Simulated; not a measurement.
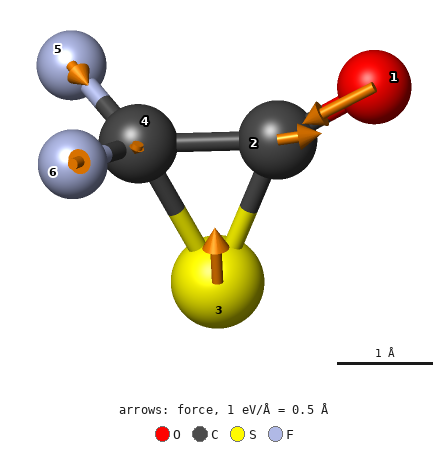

Starting geometry of C2SOF2 with the computed forces as orange arrows. The picture is a ball-and-stick view, seen at a tilt.

The start comes from PBE-D4/def2-SVP.

These are results of RKS PBE0-D4/def2-TZVP, not measurements. Settings: force threshold 0.005 eV/Å; at most 150 steps.

Question: What follows when this structure is relaxed?

Answer: It isn't relaxed: the largest force vector, on O1, is 1.76 eV/Å. The final displacements follow the starting forces only in part (cosine between the two patterns 0.83). S3 moves most after the best rigid fit: 0.036 Å. Largest moves by element: S 0.036 Å, O 0.024 Å, F 0.017 Å, C 0.010 Å. Some distances before and after: C2–S3 1.812 → 1.769 Å, S3–C4 1.856 → 1.817 Å, O1–C2 1.197 → 1.180 Å, C4–F5 1.342 → 1.329 Å. After 5 accepted moves (6 points after the start) the energy has fallen by 5.40 kJ/mol. Largest force component: 1.2 eV/Å at the start, 0.00052 eV/Å at the end. The line search rejected the trial step at point 3 of the run, counted from 0. The run took 37 s on 2 threads of Arm Neoverse V1, with other jobs on the host.
